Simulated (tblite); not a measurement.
**Run report: Al₃P₃H₁₂, geometry relaxation**

System: Al₃P₃H₁₂, SMILES [AlH2-]1[PH2+][AlH2-][PH2+][AlH2-][PH2+]1.
Method: GFN2-xTB geometry optimisation, gas phase (tblite 0.8.0).

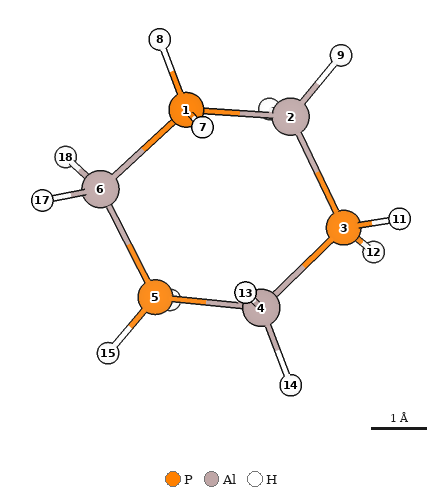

*The input geometry (ball-and-stick view, seen at a tilt; atoms are numbered from 1 in the order of the input). Sticks mark near contacts.*

Bond lengths as drawn: Al–H 1.50 to 1.54 Å, Al–P 2.23 to 2.29 Å and H–P 1.36 to 1.41 Å.

The input:
```
{"job": {"kind": "relax", "xc": "GFN2-xTB", "basis": "xTB"}, "charge": 0, "multiplicity": 1}
P      0.721263    -1.668251     2.241574
Al     2.249260     0.028218     2.048957
P      2.777789     0.280306    -0.155463
Al     1.157742    -0.555839    -1.448202
P     -0.878435     0.038614    -0.646460
Al    -1.270876    -1.055959     1.315515
H      1.192533    -2.767799     1.595558
H      0.544459    -1.961639     3.577258
H      3.460902    -0.282801     2.872005
H      1.608065     1.326484     2.586091
H      3.975120    -0.363630    -0.392182
H      2.946830     1.653652    -0.413789
H      1.249329    -2.075033    -1.454711
H      1.316226    -0.052579    -2.876759
H     -1.868244    -0.333933    -1.546071
H     -0.912943     1.397699    -0.443716
H     -2.115649    -2.282788     1.080566
H     -1.998538    -0.115251     2.276185
```

The first line tells a small driver script what to run in tblite; the rest is the geometry in Å.

Machine: 1 CPU thread, shared host.

Launched with:
```bash
OMP_NUM_THREADS=1 python <driver script> task.json out
```

Output:
```
step      E/eV     max force
  0    -459.63956    2.638
  1    -459.91836    1.777
  2    -460.52233    1.514
  3    -460.75922    1.260
  4    -460.93005    0.800
  5    -460.98834    0.572
  6    -461.03449    0.373
  7    -461.04729    0.308
  8    -461.05893    0.265
  9    -461.06752    0.224
 10    -461.07425    0.196
 11    -461.07982    0.227
 12    -461.08424    0.212
 13    -461.08836    0.141
 14    -461.09414    0.256
 15    -461.10256    0.371
 16    -461.11102    0.341
 17    -461.11617    0.185
 18    -461.11868    0.124
 19    -461.12011    0.118
 20    -461.12176    0.173
 21    -461.12412    0.192
 22    -461.12729    0.182
 23    -461.13172    0.271
 24    -461.13785    0.303
 25    -461.14556    0.348
 26    -461.15315    0.312
 27    -461.15864    0.179
 28    -461.16225    0.148
 29    -461.16535    0.163
 30    -461.16935    0.211
 31    -461.17525    0.234
 32    -461.18360    0.244
 33    -461.19413    0.227
 34    -461.20482    0.271
 35    -461.21420    0.282
 36    -461.22379    0.236
 37    -461.23348    0.209
 38    -461.24213    0.266
 39    -461.25072    0.317
 40    -461.25800    0.240
 41    -461.26575    0.274
 42    -461.27413    0.262
 43    -461.28741    0.245
 44    -461.29239    0.195
 45    -461.29866    0.130
 46    -461.30116    0.109
 47    -461.30359    0.101
 48    -461.30594    0.117
 49    -461.30876    0.121
 50    -461.31218    0.174
 51    -461.31648    0.220
 52    -461.32239    0.249
 53    -461.32805    0.188
 54    -461.33179    0.143
 55    -461.33393    0.110
 56    -461.33536    0.078
 57    -461.33648    0.072
 58    -461.33752    0.068
 59    -461.33848    0.074
 60    -461.33951    0.071
 61    -461.34073    0.087
 62    -461.34216    0.095
 63    -461.34367    0.098
 64    -461.34523    0.110
 65    -461.34701    0.148
 66    -461.34943    0.160
 67    -461.35269    0.179
 68    -461.35606    0.165
 69    -461.35832    0.095
 70    -461.35972    0.091
 71    -461.36087    0.091
 72    -461.36260    0.103
 73    -461.36490    0.117
 74    -461.36756    0.157
 75    -461.36992    0.142
 76    -461.37170    0.141
 77    -461.37314    0.176
 78    -461.37475    0.113
 79    -461.37681    0.092
 80    -461.37786    0.092
 81    -461.37936    0.104
 82    -461.38095    0.104
 83    -461.38319    0.116
 84    -461.38509    0.099
 85    -461.38610    0.100
 86    -461.38679    0.060
 87    -461.38739    0.049
 88    -461.38846    0.064
 89    -461.38923    0.097
 90    -461.39037    0.101
 91    -461.39157    0.087
 92    -461.39275    0.090
 93    -461.39368    0.079
 94    -461.39453    0.069
 95    -461.39523    0.050
 96    -461.39569    0.044
 97    -461.39597    0.033
 98    -461.39619    0.041
 99    -461.39643    0.047
100    -461.39673    0.047
101    -461.39702    0.045
102    -461.39741    0.056
103    -461.39786    0.057
104    -461.39833    0.050
105    -461.39873    0.053
106    -461.39901    0.047
107    -461.39920    0.033
108    -461.39936    0.035
109    -461.39951    0.038
110    -461.39967    0.033
111    -461.39982    0.032
112    -461.39998    0.036
113    -461.40016    0.038
114    -461.40040    0.054
115    -461.40071    0.059
116    -461.40112    0.050
117    -461.40161    0.052
118    -461.40214    0.050
119    -461.40261    0.052
120    -461.40301    0.049
121    -461.40340    0.047
122    -461.40379    0.048
123    -461.40422    0.055
124    -461.40469    0.055
125    -461.40519    0.053
126    -461.40576    0.061
127    -461.40624    0.087
128    -461.40716    0.101
129    -461.40794    0.076
130    -461.40943    0.080
131    -461.40996    0.109
132    -461.41064    0.073
133    -461.41122    0.053
134    -461.41144    0.037
135    -461.41175    0.036
136    -461.41204    0.037
137    -461.41239    0.038
138    -461.41268    0.037
139    -461.41291    0.043
140    -461.41313    0.046
141    -461.41340    0.047
142    -461.41373    0.052
143    -461.41408    0.050
144    -461.41435    0.040
145    -461.41457    0.033
146    -461.41480    0.037
147    -461.41511    0.043
148    -461.41543    0.045
149    -461.41577    0.054
150    -461.41620    0.072
151    -461.41679    0.081
152    -461.41739    0.065
153    -461.41792    0.090
154    -461.41834    0.052
155    -461.41883    0.042
156    -461.41921    0.048
157    -461.41961    0.042
158    -461.41990    0.037
159    -461.42018    0.037
160    -461.42050    0.045
161    -461.42086    0.045
162    -461.42120    0.050
163    -461.42152    0.042
164    -461.42181    0.044
165    -461.42209    0.043
166    -461.42239    0.042
167    -461.42271    0.046
168    -461.42305    0.050
169    -461.42340    0.050
170    -461.42371    0.051
171    -461.42390    0.040
172    -461.42405    0.026
173    -461.42414    0.025
174    -461.42419    0.018
175    -461.42425    0.018
176    -461.42433    0.019
177    -461.42441    0.019
178    -461.42447    0.018
179    -461.42451    0.016
180    -461.42454    0.021
181    -461.42459    0.024
182    -461.42465    0.023
183    -461.42472    0.021
184    -461.42478    0.020
185    -461.42482    0.017
186    -461.42486    0.016
187    -461.42488    0.013
188    -461.42490    0.012
189    -461.42492    0.011
190    -461.42494    0.010
191    -461.42495    0.009
192    -461.42497    0.011
193    -461.42498    0.013
194    -461.42501    0.014
195    -461.42503    0.014
196    -461.42506    0.015
197    -461.42509    0.018
198    -461.42511    0.017
199    -461.42513    0.010
200    -461.42515    0.010
201    -461.42515    0.010
202    -461.42547    0.008
```

Trajectory as extended XYZ (Å, eV, eV/Å), 6 of the 27 frames kept, from step=0 to step=202:
```
18
Properties=species:S:1:pos:R:3:forces:R:3 step=0 energy=-459.63956
P     0.7213   -1.6683    2.2416    0.1020   0.2510   0.1910
Al    2.2493    0.0282    2.0490    0.5660   0.9810   1.6380
P     2.7778    0.2803   -0.1555    0.7590   0.8460   0.1950
Al    1.1577   -0.5558   -1.4482   -0.0450  -0.8470  -2.4980
P    -0.8784    0.0386   -0.6465   -0.2710   0.1170  -0.1880
Al   -1.2709   -1.0560    1.3155   -1.8790  -0.2540   0.9640
H     1.1925   -2.7678    1.5956    0.1660  -0.8150   0.2220
H     0.5445   -1.9616    3.5773    0.1660  -0.4710  -0.1340
H     3.4609   -0.2828    2.8720    0.6900  -0.4340   0.2000
H     1.6081    1.3265    2.5861   -0.4580   0.2120  -0.3050
H     3.9751   -0.3636   -0.3922    0.1930   0.4130  -0.2040
H     2.9468    1.6537   -0.4138    0.4370  -0.4970   0.0080
H     1.2493   -2.0750   -1.4547   -0.0030  -0.6230   0.5660
H     1.3162   -0.0526   -2.8768    0.0060   0.4210  -0.2820
H    -1.8682   -0.3339   -1.5461    0.0310   0.5720   0.0710
H    -0.9129    1.3977   -0.4437   -0.5150   0.2840  -0.2880
H    -2.1156   -2.2828    1.0806   -0.0940  -0.6370  -0.3940
H    -1.9985   -0.1153    2.2762    0.1500   0.4800   0.2380
18
Properties=species:S:1:pos:R:3:forces:R:3 step=40 energy=-461.25800
P     0.5013   -1.1865    2.4864    0.0220   0.0820   0.0070
Al    2.5467    0.1575    2.3505   -0.0530  -0.0420   0.0690
P     2.6234    0.1567   -0.0585    0.0990   0.1880  -0.1130
Al    1.2297   -0.5775   -1.8928    0.1150  -0.1880   0.0180
P    -0.8384   -0.4342   -0.6664   -0.1710   0.0630   0.0420
Al   -1.7235   -1.1721    1.4681    0.1490  -0.0440   0.0420
H     0.9905   -2.1670    1.6086   -0.0230  -0.0480   0.0940
H     0.5104   -2.0023    3.6130    0.0160   0.0230  -0.1080
H     3.8058   -0.5650    2.8988   -0.0700  -0.0280   0.0330
H     2.1835    1.6334    2.7033    0.0230  -0.0500   0.0300
H     3.8409   -0.3527   -0.4834   -0.0060   0.0010   0.0570
H     3.0202    1.4853   -0.2159   -0.0710  -0.1420  -0.0530
H     1.5974   -2.0902   -2.0004   -0.0190   0.0070   0.0160
H     1.3127    0.3408   -3.1131   -0.0410   0.1910  -0.1240
H    -1.9238   -0.3011   -1.5232    0.0690   0.0320   0.0210
H    -0.7997    0.9249   -0.3281   -0.0100  -0.0440  -0.0450
H    -2.2264   -2.6299    1.1893   -0.0080   0.1610   0.1400
H    -2.4958   -0.0107    2.1803   -0.0230  -0.1610  -0.1250
18
Properties=species:S:1:pos:R:3:forces:R:3 step=80 energy=-461.37786
P     0.4064   -0.8348    2.5169   -0.0500  -0.0120  -0.0760
Al    2.6453    0.0620    2.3525   -0.0200  -0.0030  -0.0720
P     2.6470    0.1178   -0.0856   -0.0440  -0.0110   0.0110
Al    1.2398   -0.4429   -1.9927    0.0270  -0.0210   0.0270
P    -0.8034   -0.7676   -0.7380    0.0490  -0.0230   0.0200
Al   -1.7285   -1.2638    1.4444   -0.0110   0.0060   0.0010
H     0.8797   -2.0628    2.0184   -0.0030   0.0210   0.0600
H     0.2551   -1.3054    3.8094    0.0150  -0.0500   0.0580
H     3.6336   -1.0707    2.7506    0.0160   0.0200   0.0360
H     2.6879    1.5093    2.9099    0.0380  -0.0260  -0.0130
H     3.9045   -0.3569   -0.4172    0.0180  -0.0130  -0.0150
H     2.9661    1.4333   -0.3928   -0.0100   0.0140   0.0200
H     1.7079   -1.7996   -2.5764    0.0240   0.0060  -0.0170
H     1.0791    0.8486   -2.8400   -0.0060   0.0280  -0.0090
H    -1.8243   -0.5307   -1.6454   -0.0330  -0.0030   0.0200
H    -0.7550    0.5673   -0.3003   -0.0160   0.0430  -0.0550
H    -2.0640   -2.7705    1.6133    0.0210   0.0240   0.0000
H    -2.7222   -0.1233    1.7895   -0.0160  -0.0020   0.0050
18
Properties=species:S:1:pos:R:3:forces:R:3 step=128 energy=-461.40716
P     0.4102   -0.7402    2.5771   -0.0250   0.0240  -0.0610
Al    2.7264   -0.0753    2.3469   -0.0210   0.0070  -0.0070
P     2.6864   -0.1064   -0.0877   -0.0350  -0.0860   0.0380
Al    1.2620   -0.3666   -2.0417   -0.0520  -0.0070  -0.0010
P    -0.7576   -0.8187   -0.7630    0.0600   0.0350  -0.0140
Al   -1.6815   -1.2109    1.4403   -0.0040   0.0530   0.0110
H     0.8331   -2.0431    2.2638   -0.0260  -0.0130   0.0210
H     0.1837   -1.0347    3.9137    0.0240  -0.0100  -0.0050
H     3.5895   -1.2376    2.8998    0.0290  -0.0270  -0.0070
H     2.9266    1.4007    2.7779    0.0140   0.0220  -0.0030
H     3.9972   -0.1720   -0.5325    0.0040   0.0350   0.0000
H     2.6359    1.2852   -0.1498   -0.0020   0.0620  -0.0110
H     1.6805   -1.5828   -2.8974    0.0180  -0.0280   0.0120
H     1.0923    1.0535   -2.6635    0.0020   0.0090   0.0240
H    -1.8104   -0.8934   -1.6616    0.0000   0.0000  -0.0110
H    -0.9251    0.5607   -0.5592    0.0140  -0.0110   0.0040
H    -1.9645   -2.7197    1.6553   -0.0280  -0.0240   0.0070
H    -2.7298   -0.0892    1.6981    0.0310  -0.0410   0.0040
18
Properties=species:S:1:pos:R:3:forces:R:3 step=168 energy=-461.42305
P     0.4374   -0.7433    2.5312   -0.0250   0.0130  -0.0060
Al    2.7735   -0.1452    2.3352    0.0230  -0.0030  -0.0400
P     2.6994   -0.1325   -0.0922   -0.0200  -0.0230  -0.0140
Al    1.2985   -0.4417   -2.0535   -0.0010  -0.0020   0.0450
P    -0.7167   -0.8315   -0.7596    0.0350   0.0190   0.0300
Al   -1.6850   -1.1709    1.4371    0.0000  -0.0040  -0.0060
H     0.7891   -2.0805    2.2904    0.0000  -0.0050   0.0110
H     0.2312   -0.9513    3.8872   -0.0060  -0.0180   0.0050
H     3.6074   -1.3455    2.8614   -0.0030   0.0220   0.0030
H     2.9969    1.3229    2.7940    0.0100  -0.0180   0.0050
H     3.9530    0.2356   -0.5579   -0.0010  -0.0010   0.0070
H     2.2477    1.1933   -0.0276   -0.0120   0.0340   0.0070
H     1.7193   -1.6797   -2.8756    0.0010  -0.0090  -0.0050
H     1.1115    0.9710   -2.6853    0.0130   0.0130  -0.0150
H    -1.7531   -0.8581   -1.6792   -0.0220   0.0080  -0.0140
H    -0.8233    0.5554   -0.5527   -0.0090  -0.0300  -0.0140
H    -2.0355   -2.6663    1.6634    0.0010   0.0050   0.0040
H    -2.6963   -0.0221    1.7001    0.0170  -0.0010  -0.0050
18
Properties=species:S:1:pos:R:3:forces:R:3 step=202 energy=-461.42547
P     0.4483   -0.7600    2.5433    0.0000  -0.0020   0.0020
Al    2.7874   -0.1595    2.3352    0.0010   0.0000   0.0000
P     2.6734   -0.0936   -0.0854    0.0000   0.0000   0.0000
Al    1.3050   -0.4547   -2.0546    0.0000   0.0000   0.0000
P    -0.7132   -0.8329   -0.7647   -0.0050   0.0040  -0.0030
Al   -1.6751   -1.1428    1.4386    0.0000   0.0000   0.0000
H     0.7969   -2.0921    2.2694    0.0000   0.0020   0.0000
H     0.2323   -1.0082    3.8913    0.0000   0.0000  -0.0020
H     3.6279   -1.3682    2.8260   -0.0010   0.0010   0.0000
H     3.0297    1.2936    2.8260    0.0000  -0.0010   0.0000
H     3.9144    0.3253   -0.5419    0.0000   0.0000   0.0000
H     2.1763    1.2162    0.0050    0.0000   0.0000   0.0000
H     1.7370   -1.7191   -2.8321    0.0000   0.0010   0.0000
H     1.1364    0.9398   -2.7319    0.0000  -0.0010   0.0000
H    -1.7544   -0.9036   -1.6789    0.0050   0.0000   0.0040
H    -0.8509    0.5543   -0.5953    0.0000  -0.0050  -0.0010
H    -2.0677   -2.6252    1.6772    0.0000   0.0010   0.0000
H    -2.6489    0.0402    1.6891    0.0010  -0.0010   0.0000
```

Key numbers:

| quantity | value |
| --- | --- |
| outcome | converged |
| total energy | −461.4255 eV |
| wall time | 8.6 s |
| peak memory | 0.17 GiB |

Hardware used: one thread of Intel Xeon Platinum 8259CL. The machine was shared with other jobs.
